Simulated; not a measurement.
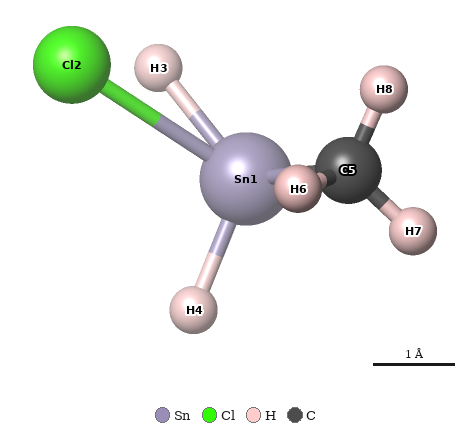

**Figure 1.** The starting structure (ball-and-stick view, seen at a tilt; atoms are numbered from 1 in the order of the input). Sticks mark near contacts. Bond lengths as drawn: Cl–Sn 2.72 Å, C–H 1.11 Å, C–Sn 2.19 Å and H–Sn 1.76 to 1.83 Å.

**Run report: CH₅ClSn, molecular dynamics (part 1 of 4)**

CH₅ClSn, computed with RKS PBE/def2-SVP.

It belongs to a series of runs on one base structure; here: dynamics from the highest image of the converged band. Figures and captions count atoms from 1; the log counts them from 0 in places.

### Log
```
Engine: dft, x86_64-unknown-linux-gnu
Functional definition: PBE
  parameter kappa = 0.804
  parameter beta = 0.06672455060314922
  exchange = pbe_x(kappa = kappa, mu = beta*pi^2/3)
  correlation = pbe_c(beta = beta)
934 factors; their error is unknown
mean field evaluation 1: about -19452.0136 eV, gradient 5.5e1 eV
mean field evaluation 2: about -19431.4880 eV, gradient 8.8e1 eV
mean field evaluation 4: about -19458.8193 eV, gradient 1.6e1 eV
mean field evaluation 8: about -19459.8864 eV, gradient 2.7e-1 eV
mean field evaluation 16: about -19459.8596 eV, gradient 1.0e-4 eV
mean field -19459.85955690 eV, -715.1366483494 hartree, gradient 2.7e-5 eV, S^2 0.000000; 0 other end points of the search recorded, 0 dependent functions left out
the calculation of the forces begins
reference -19459.85959297 eV, -715.1366496752 hartree; 25, 25 occupied and 58, 58 virtual orbitals, 934 factors
md step     0: t =     0.00 fs  T =   100.0 K  F+E_penalty+E_count = -19459.85955690 eV  E_kin = 0.077556 eV  conserved = -19459.78200090 eV  (27 SCF iters)
these checks for a lower state are left out or cut short: starts, cluster_reference, orbital_swaps, neighbouring_geometries, increment
934 factors; their error is unknown
mean field -19459.85837380 eV, -715.1366048715 hartree, gradient 1.5e-5 eV, S^2 0.000000; 0 other end points of the search recorded, 0 dependent functions left out
the calculation of the forces begins
reference -19459.85840990 eV, -715.1366061981 hartree; 25, 25 occupied and 58, 58 virtual orbitals, 934 factors
md step     1: t =     0.50 fs  T =    98.5 K  F+E_penalty+E_count = -19459.85837380 eV  E_kin = 0.076390 eV  conserved = -19459.78198357 eV  (30 SCF iters)
[... from here on the SCF iterations and repeated set-up lines of each step are left out, up to the last step ...]
md step     2: t =     1.00 fs  T =    94.3 K  F+E_penalty+E_count = -19459.85504090 eV  E_kin = 0.073111 eV  conserved = -19459.78192985 eV  (30 SCF iters)
md step     3: t =     1.50 fs  T =    88.4 K  F+E_penalty+E_count = -19459.85040766 eV  E_kin = 0.068552 eV  conserved = -19459.78185578 eV  (30 SCF iters)
md step     4: t =     2.00 fs  T =    82.3 K  F+E_penalty+E_count = -19459.84563410 eV  E_kin = 0.063847 eV  conserved = -19459.78178664 eV  (30 SCF iters)
md step     5: t =     2.50 fs  T =    77.4 K  F+E_penalty+E_count = -19459.84179853 eV  E_kin = 0.060052 eV  conserved = -19459.78174695 eV  (30 SCF iters)
md step     6: t =     3.00 fs  T =    74.5 K  F+E_penalty+E_count = -19459.83952130 eV  E_kin = 0.057772 eV  conserved = -19459.78174934 eV  (30 SCF iters)
md step     7: t =     3.50 fs  T =    73.5 K  F+E_penalty+E_count = -19459.83877054 eV  E_kin = 0.056982 eV  conserved = -19459.78178889 eV  (30 SCF iters)
md step     8: t =     4.00 fs  T =    73.6 K  F+E_penalty+E_count = -19459.83893608 eV  E_kin = 0.057090 eV  conserved = -19459.78184602 eV  (30 SCF iters)
md step     9: t =     4.50 fs  T =    73.8 K  F+E_penalty+E_count = -19459.83912763 eV  E_kin = 0.057231 eV  conserved = -19459.78189636 eV  (30 SCF iters)
md step    10: t =     5.00 fs  T =    73.0 K  F+E_penalty+E_count = -19459.83855113 eV  E_kin = 0.056630 eV  conserved = -19459.78192113 eV  (30 SCF iters)
md step    11: t =     5.50 fs  T =    70.8 K  F+E_penalty+E_count = -19459.83680347 eV  E_kin = 0.054890 eV  conserved = -19459.78191333 eV  (30 SCF iters)
md step    12: t =     6.00 fs  T =    67.2 K  F+E_penalty+E_count = -19459.83398884 eV  E_kin = 0.052111 eV  conserved = -19459.78187797 eV  (30 SCF iters)
md step    13: t =     6.50 fs  T =    62.9 K  F+E_penalty+E_count = -19459.83064855 eV  E_kin = 0.048821 eV  conserved = -19459.78182787 eV  (31 SCF iters)
md step    14: t =     7.00 fs  T =    59.0 K  F+E_penalty+E_count = -19459.82756177 eV  E_kin = 0.045783 eV  conserved = -19459.78177895 eV  (30 SCF iters)
md step    15: t =     7.50 fs  T =    56.4 K  F+E_penalty+E_count = -19459.82549595 eV  E_kin = 0.043751 eV  conserved = -19459.78174543 eV  (30 SCF iters)
md step    16: t =     8.00 fs  T =    55.8 K  F+E_penalty+E_count = -19459.82497988 eV  E_kin = 0.043243 eV  conserved = -19459.78173703 eV  (30 SCF iters)
md step    17: t =     8.50 fs  T =    57.2 K  F+E_penalty+E_count = -19459.82614859 eV  E_kin = 0.044392 eV  conserved = -19459.78175678 eV  (30 SCF iters)
md step    18: t =     9.00 fs  T =    60.5 K  F+E_penalty+E_count = -19459.82869054 eV  E_kin = 0.046889 eV  conserved = -19459.78180127 eV  (28 SCF iters)
md step    19: t =     9.50 fs  T =    64.5 K  F+E_penalty+E_count = -19459.83190450 eV  E_kin = 0.050044 eV  conserved = -19459.78186044 eV  (29 SCF iters)
md step    20: t =    10.00 fs  T =    68.3 K  F+E_penalty+E_count = -19459.83486125 eV  E_kin = 0.052942 eV  conserved = -19459.78191931 eV  (30 SCF iters)
md step    21: t =    10.50 fs  T =    70.5 K  F+E_penalty+E_count = -19459.83664270 eV  E_kin = 0.054682 eV  conserved = -19459.78196094 eV  (30 SCF iters)
md step    22: t =    11.00 fs  T =    70.4 K  F+E_penalty+E_count = -19459.83660873 eV  E_kin = 0.054638 eV  conserved = -19459.78197104 eV  (30 SCF iters)
md step    23: t =    11.50 fs  T =    67.9 K  F+E_penalty+E_count = -19459.83461722 eV  E_kin = 0.052674 eV  conserved = -19459.78194355 eV  (30 SCF iters)
md step    24: t =    12.00 fs  T =    63.5 K  F+E_penalty+E_count = -19459.83111180 eV  E_kin = 0.049227 eV  conserved = -19459.78188497 eV  (30 SCF iters)
md step    25: t =    12.50 fs  T =    58.3 K  F+E_penalty+E_count = -19459.82701418 eV  E_kin = 0.045200 eV  conserved = -19459.78181443 eV  (30 SCF iters)
md step    26: t =    13.00 fs  T =    53.7 K  F+E_penalty+E_count = -19459.82342368 eV  E_kin = 0.041666 eV  conserved = -19459.78175771 eV  (30 SCF iters)
md step    27: t =    13.50 fs  T =    50.9 K  F+E_penalty+E_count = -19459.82122037 eV  E_kin = 0.039484 eV  conserved = -19459.78173631 eV  (23 SCF iters)
md step    28: t =    14.00 fs  T =    50.3 K  F+E_penalty+E_count = -19459.82073640 eV  E_kin = 0.038979 eV  conserved = -19459.78175736 eV  (23 SCF iters)
md step    29: t =    14.50 fs  T =    51.4 K  F+E_penalty+E_count = -19459.82164782 eV  E_kin = 0.039838 eV  conserved = -19459.78181017 eV  (23 SCF iters)
md step    30: t =    15.00 fs  T =    53.2 K  F+E_penalty+E_count = -19459.82313722 eV  E_kin = 0.041265 eV  conserved = -19459.78187188 eV  (24 SCF iters)
md step    31: t =    15.50 fs  T =    54.6 K  F+E_penalty+E_count = -19459.82424371 eV  E_kin = 0.042325 eV  conserved = -19459.78191831 eV  (30 SCF iters)
md step    32: t =    16.00 fs  T =    54.5 K  F+E_penalty+E_count = -19459.82423653 eV  E_kin = 0.042303 eV  conserved = -19459.78193384 eV  (31 SCF iters)
md step    33: t =    16.50 fs  T =    52.8 K  F+E_penalty+E_count = -19459.82286149 eV  E_kin = 0.040946 eV  conserved = -19459.78191570 eV  (31 SCF iters)
md step    34: t =    17.00 fs  T =    49.7 K  F+E_penalty+E_count = -19459.82039057 eV  E_kin = 0.038518 eV  conserved = -19459.78187249 eV  (29 SCF iters)
md step    35: t =    17.50 fs  T =    46.0 K  F+E_penalty+E_count = -19459.81749331 eV  E_kin = 0.035674 eV  conserved = -19459.78181923 eV  (30 SCF iters)
md step    36: t =    18.00 fs  T =    42.8 K  F+E_penalty+E_count = -19459.81500330 eV  E_kin = 0.033231 eV  conserved = -19459.78177200 eV  (30 SCF iters)
md step    37: t =    18.50 fs  T =    41.2 K  F+E_penalty+E_count = -19459.81366389 eV  E_kin = 0.031920 eV  conserved = -19459.78174372 eV  (30 SCF iters)
md step    38: t =    19.00 fs  T =    41.5 K  F+E_penalty+E_count = -19459.81392146 eV  E_kin = 0.032180 eV  conserved = -19459.78174163 eV  (28 SCF iters)
md step    39: t =    19.50 fs  T =    43.9 K  F+E_penalty+E_count = -19459.81580861 eV  E_kin = 0.034043 eV  conserved = -19459.78176606 eV  (29 SCF iters)
md step    40: t =    20.00 fs  T =    47.9 K  F+E_penalty+E_count = -19459.81893733 eV  E_kin = 0.037126 eV  conserved = -19459.78181099 eV  (30 SCF iters)
md step    41: t =    20.50 fs  T =    52.5 K  F+E_penalty+E_count = -19459.82259997 eV  E_kin = 0.040736 eV  conserved = -19459.78186426 eV  (30 SCF iters)
md step    42: t =    21.00 fs  T =    56.8 K  F+E_penalty+E_count = -19459.82596294 eV  E_kin = 0.044053 eV  conserved = -19459.78191033 eV  (30 SCF iters)
md step    43: t =    21.50 fs  T =    59.8 K  F+E_penalty+E_count = -19459.82831314 eV  E_kin = 0.046379 eV  conserved = -19459.78193389 eV  (30 SCF iters)
md step    44: t =    22.00 fs  T =    61.1 K  F+E_penalty+E_count = -19459.82929699 eV  E_kin = 0.047372 eV  conserved = -19459.78192488 eV  (30 SCF iters)
md step    45: t =    22.50 fs  T =    60.8 K  F+E_penalty+E_count = -19459.82907260 eV  E_kin = 0.047189 eV  conserved = -19459.78188344 eV  (30 SCF iters)
md step    46: t =    23.00 fs  T =    59.9 K  F+E_penalty+E_count = -19459.82830043 eV  E_kin = 0.046478 eV  conserved = -19459.78182224 eV  (30 SCF iters)
md step    47: t =    23.50 fs  T =    59.5 K  F+E_penalty+E_count = -19459.82794088 eV  E_kin = 0.046177 eV  conserved = -19459.78176353 eV  (30 SCF iters)
md step    48: t =    24.00 fs  T =    60.8 K  F+E_penalty+E_count = -19459.82890804 eV  E_kin = 0.047177 eV  conserved = -19459.78173060 eV  (30 SCF iters)
md step    49: t =    24.50 fs  T =    64.4 K  F+E_penalty+E_count = -19459.83171212 eV  E_kin = 0.049975 eV  conserved = -19459.78173710 eV  (30 SCF iters)
md step    50: t =    25.00 fs  T =    70.2 K  F+E_penalty+E_count = -19459.83625117 eV  E_kin = 0.054471 eV  conserved = -19459.78178047 eV  (30 SCF iters)
md step    51: t =    25.50 fs  T =    77.4 K  F+E_penalty+E_count = -19459.84185160 eV  E_kin = 0.060009 eV  conserved = -19459.78184290 eV  (29 SCF iters)
md step    52: t =    26.00 fs  T =    84.6 K  F+E_penalty+E_count = -19459.84753766 eV  E_kin = 0.065637 eV  conserved = -19459.78190088 eV  (30 SCF iters)
md step    53: t =    26.50 fs  T =    90.9 K  F+E_penalty+E_count = -19459.85239736 eV  E_kin = 0.070463 eV  conserved = -19459.78193431 eV  (30 SCF iters)
md step    54: t =    27.00 fs  T =    95.4 K  F+E_penalty+E_count = -19459.85589194 eV  E_kin = 0.073957 eV  conserved = -19459.78193471 eV  (30 SCF iters)
md step    55: t =    27.50 fs  T =    98.1 K  F+E_penalty+E_count = -19459.85799780 eV  E_kin = 0.076093 eV  conserved = -19459.78190522 eV  (30 SCF iters)
md step    56: t =    28.00 fs  T =    99.7 K  F+E_penalty+E_count = -19459.85916478 eV  E_kin = 0.077307 eV  conserved = -19459.78185748 eV  (30 SCF iters)
md step    57: t =    28.50 fs  T =   101.0 K  F+E_penalty+E_count = -19459.86013853 eV  E_kin = 0.078332 eV  conserved = -19459.78180655 eV  (27 SCF iters)
md step    58: t =    29.00 fs  T =   103.1 K  F+E_penalty+E_count = -19459.86172510 eV  E_kin = 0.079959 eV  conserved = -19459.78176630 eV  (29 SCF iters)
md step    59: t =    29.50 fs  T =   106.8 K  F+E_penalty+E_count = -19459.86457000 eV  E_kin = 0.082824 eV  conserved = -19459.78174637 eV  (30 SCF iters)
md step    60: t =    30.00 fs  T =   112.5 K  F+E_penalty+E_count = -19459.86900162 eV  E_kin = 0.087250 eV  conserved = -19459.78175121 eV  (29 SCF iters)
md step    61: t =    30.50 fs  T =   120.1 K  F+E_penalty+E_count = -19459.87496199 eV  E_kin = 0.093183 eV  conserved = -19459.78177917 eV  (29 SCF iters)
md step    62: t =    31.00 fs  T =   129.2 K  F+E_penalty+E_count = -19459.88203236 eV  E_kin = 0.100209 eV  conserved = -19459.78182352 eV  (29 SCF iters)
md step    63: t =    31.50 fs  T =   138.8 K  F+E_penalty+E_count = -19459.88954290 eV  E_kin = 0.107669 eV  conserved = -19459.78187354 eV  (29 SCF iters)
md step    64: t =    32.00 fs  T =   148.1 K  F+E_penalty+E_count = -19459.89674602 eV  E_kin = 0.114829 eV  conserved = -19459.78191671 eV  (28 SCF iters)
md step    65: t =    32.50 fs  T =   156.1 K  F+E_penalty+E_count = -19459.90301672 eV  E_kin = 0.121075 eV  conserved = -19459.78194176 eV  (29 SCF iters)
md step    66: t =    33.00 fs  T =   162.6 K  F+E_penalty+E_count = -19459.90802777 eV  E_kin = 0.126085 eV  conserved = -19459.78194309 eV  (29 SCF iters)
md step    67: t =    33.50 fs  T =   167.5 K  F+E_penalty+E_count = -19459.91183552 eV  E_kin = 0.129912 eV  conserved = -19459.78192376 eV  (29 SCF iters)
md step    68: t =    34.00 fs  T =   171.4 K  F+E_penalty+E_count = -19459.91482783 eV  E_kin = 0.132932 eV  conserved = -19459.78189619 eV  (29 SCF iters)
md step    69: t =    34.50 fs  T =   174.9 K  F+E_penalty+E_count = -19459.91752944 eV  E_kin = 0.135652 eV  conserved = -19459.78187701 eV  (28 SCF iters)
md step    70: t =    35.00 fs  T =   178.5 K  F+E_penalty+E_count = -19459.92033758 eV  E_kin = 0.138457 eV  conserved = -19459.78188043 eV  (28 SCF iters)
md step    71: t =    35.50 fs  T =   182.3 K  F+E_penalty+E_count = -19459.92330817 eV  E_kin = 0.141400 eV  conserved = -19459.78190832 eV  (28 SCF iters)
md step    72: t =    36.00 fs  T =   185.9 K  F+E_penalty+E_count = -19459.92612139 eV  E_kin = 0.144173 eV  conserved = -19459.78194838 eV  (29 SCF iters)
md step    73: t =    36.50 fs  T =   188.6 K  F+E_penalty+E_count = -19459.92826273 eV  E_kin = 0.146284 eV  conserved = -19459.78197906 eV  (28 SCF iters)
md step    74: t =    37.00 fs  T =   190.0 K  F+E_penalty+E_count = -19459.92934273 eV  E_kin = 0.147362 eV  conserved = -19459.78198060 eV  (28 SCF iters)
md step    75: t =    37.50 fs  T =   190.1 K  F+E_penalty+E_count = -19459.92939181 eV  E_kin = 0.147446 eV  conserved = -19459.78194556 eV  (29 SCF iters)
md step    76: t =    38.00 fs  T =   189.7 K  F+E_penalty+E_count = -19459.92897433 eV  E_kin = 0.147091 eV  conserved = -19459.78188314 eV  (27 SCF iters)
md step    77: t =    38.50 fs  T =   189.8 K  F+E_penalty+E_count = -19459.92905464 eV  E_kin = 0.147239 eV  conserved = -19459.78181568 eV  (28 SCF iters)
md step    78: t =    39.00 fs  T =   192.0 K  F+E_penalty+E_count = -19459.93066803 eV  E_kin = 0.148900 eV  conserved = -19459.78176811 eV  (29 SCF iters)
md step    79: t =    39.50 fs  T =   197.0 K  F+E_penalty+E_count = -19459.93454126 eV  E_kin = 0.152782 eV  conserved = -19459.78175901 eV  (29 SCF iters)
md step    80: t =    40.00 fs  T =   205.0 K  F+E_penalty+E_count = -19459.94081376 eV  E_kin = 0.159020 eV  conserved = -19459.78179328 eV  (29 SCF iters)
md step    81: t =    40.50 fs  T =   215.5 K  F+E_penalty+E_count = -19459.94896120 eV  E_kin = 0.167099 eV  conserved = -19459.78186173 eV  (29 SCF iters)
md step    82: t =    41.00 fs  T =   226.9 K  F+E_penalty+E_count = -19459.95792657 eV  E_kin = 0.175980 eV  conserved = -19459.78194675 eV  (28 SCF iters)
md step    83: t =    41.50 fs  T =   237.7 K  F+E_penalty+E_count = -19459.96638713 eV  E_kin = 0.184358 eV  conserved = -19459.78202888 eV  (29 SCF iters)
md step    84: t =    42.00 fs  T =   246.2 K  F+E_penalty+E_count = -19459.97306038 eV  E_kin = 0.190970 eV  conserved = -19459.78209077 eV  (28 SCF iters)
md step    85: t =    42.50 fs  T =   251.2 K  F+E_penalty+E_count = -19459.97697677 eV  E_kin = 0.194856 eV  conserved = -19459.78212039 eV  (28 SCF iters)
md step    86: t =    43.00 fs  T =   252.2 K  F+E_penalty+E_count = -19459.97767785 eV  E_kin = 0.195567 eV  conserved = -19459.78211084 eV  (29 SCF iters)
md step    87: t =    43.50 fs  T =   249.2 K  F+E_penalty+E_count = -19459.97533064 eV  E_kin = 0.193270 eV  conserved = -19459.78206091 eV  (29 SCF iters)
md step    88: t =    44.00 fs  T =   243.4 K  F+E_penalty+E_count = -19459.97074639 eV  E_kin = 0.188770 eV  conserved = -19459.78197631 eV  (29 SCF iters)
md step    89: t =    44.50 fs  T =   236.5 K  F+E_penalty+E_count = -19459.96528346 eV  E_kin = 0.183412 eV  conserved = -19459.78187127 eV  (29 SCF iters)
md step    90: t =    45.00 fs  T =   230.6 K  F+E_penalty+E_count = -19459.96061582 eV  E_kin = 0.178848 eV  conserved = -19459.78176762 eV  (29 SCF iters)
md step    91: t =    45.50 fs  T =   227.8 K  F+E_penalty+E_count = -19459.95838467 eV  E_kin = 0.176694 eV  conserved = -19459.78169029 eV  (29 SCF iters)
md step    92: t =    46.00 fs  T =   229.7 K  F+E_penalty+E_count = -19459.95980703 eV  E_kin = 0.178147 eV  conserved = -19459.78165973 eV  (28 SCF iters)
md step    93: t =    46.50 fs  T =   236.8 K  F+E_penalty+E_count = -19459.96535810 eV  E_kin = 0.183673 eV  conserved = -19459.78168501 eV  (29 SCF iters)
md step    94: t =    47.00 fs  T =   248.7 K  F+E_penalty+E_count = -19459.97463366 eV  E_kin = 0.192873 eV  conserved = -19459.78176113 eV  (27 SCF iters)
md step    95: t =    47.50 fs  T =   263.8 K  F+E_penalty+E_count = -19459.98642980 eV  E_kin = 0.204557 eV  conserved = -19459.78187277 eV  (28 SCF iters)
md step    96: t =    48.00 fs  T =   279.8 K  F+E_penalty+E_count = -19459.99898902 eV  E_kin = 0.216989 eV  conserved = -19459.78200023 eV  (27 SCF iters)
md step    97: t =    48.50 fs  T =   294.2 K  F+E_penalty+E_count = -19460.01032057 eV  E_kin = 0.228196 eV  conserved = -19459.78212462 eV  (27 SCF iters)
md step    98: t =    49.00 fs  T =   304.7 K  F+E_penalty+E_count = -19460.01852016 eV  E_kin = 0.236293 eV  conserved = -19459.78222686 eV  (27 SCF iters)
md step    99: t =    49.50 fs  T =   309.2 K  F+E_penalty+E_count = -19460.02208200 eV  E_kin = 0.239795 eV  conserved = -19459.78228662 eV  (28 SCF iters)
md step   100: t =    50.00 fs  T =   306.8 K  F+E_penalty+E_count = -19460.02022451 eV  E_kin = 0.237943 eV  conserved = -19459.78228127 eV  (27 SCF iters)
md step   101: t =    50.50 fs  T =   297.9 K  F+E_penalty+E_count = -19460.01322639 eV  E_kin = 0.231034 eV  conserved = -19459.78219259 eV  (27 SCF iters)
md step   102: t =    51.00 fs  T =   284.5 K  F+E_penalty+E_count = -19460.00266512 eV  E_kin = 0.220643 eV  conserved = -19459.78202197 eV  (27 SCF iters)
md step   103: t =    51.50 fs  T =   270.2 K  F+E_penalty+E_count = -19459.99134312 eV  E_kin = 0.209538 eV  conserved = -19459.78180504 eV  (27 SCF iters)
md step   104: t =    52.00 fs  T =   259.3 K  F+E_penalty+E_count = -19459.98270049 eV  E_kin = 0.201089 eV  conserved = -19459.78161190 eV  (27 SCF iters)
md step   105: t =    52.50 fs  T =   255.6 K  F+E_penalty+E_count = -19459.97973472 eV  E_kin = 0.198213 eV  conserved = -19459.78152203 eV  (27 SCF iters)
md step   106: t =    53.00 fs  T =   260.8 K  F+E_penalty+E_count = -19459.98381366 eV  E_kin = 0.202232 eV  conserved = -19459.78158196 eV  (27 SCF iters)
md step   107: t =    53.50 fs  T =   273.6 K  F+E_penalty+E_count = -19459.99400080 eV  E_kin = 0.212227 eV  conserved = -19459.78177401 eV  (27 SCF iters)
md step   108: t =    54.00 fs  T =   290.5 K  F+E_penalty+E_count = -19460.00733637 eV  E_kin = 0.225314 eV  conserved = -19459.78202243 eV  (27 SCF iters)
md step   109: t =    54.50 fs  T =   306.6 K  F+E_penalty+E_count = -19460.01998250 eV  E_kin = 0.237749 eV  conserved = -19459.78223314 eV  (27 SCF iters)
md step   110: t =    55.00 fs  T =   317.6 K  F+E_penalty+E_count = -19460.02865041 eV  E_kin = 0.246312 eV  conserved = -19459.78233881 eV  (27 SCF iters)
md step   111: t =    55.50 fs  T =   321.5 K  F+E_penalty+E_count = -19460.03164137 eV  E_kin = 0.249319 eV  conserved = -19459.78232193 eV  (27 SCF iters)
md step   112: t =    56.00 fs  T =   318.4 K  F+E_penalty+E_count = -19460.02914359 eV  E_kin = 0.246934 eV  conserved = -19459.78221001 eV  (27 SCF iters)
md step   113: t =    56.50 fs  T =   310.5 K  F+E_penalty+E_count = -19460.02284113 eV  E_kin = 0.240788 eV  conserved = -19459.78205323 eV  (27 SCF iters)
```

Cost: the PBE/def2-SVP dynamics run behind this (8 atoms in its input) took 14 min (wall time) on one thread of Intel Xeon at 2.5 GHz (Skylake/Cascade Lake), with a peak memory of 0.12 GiB. The command was `dft run input.yaml --threads 1 --pin off --max-ram 2048MiB --backend cpu --events-out ev --progress --plain --runs-dir out`. The host was shared with other jobs. The program was a development build.
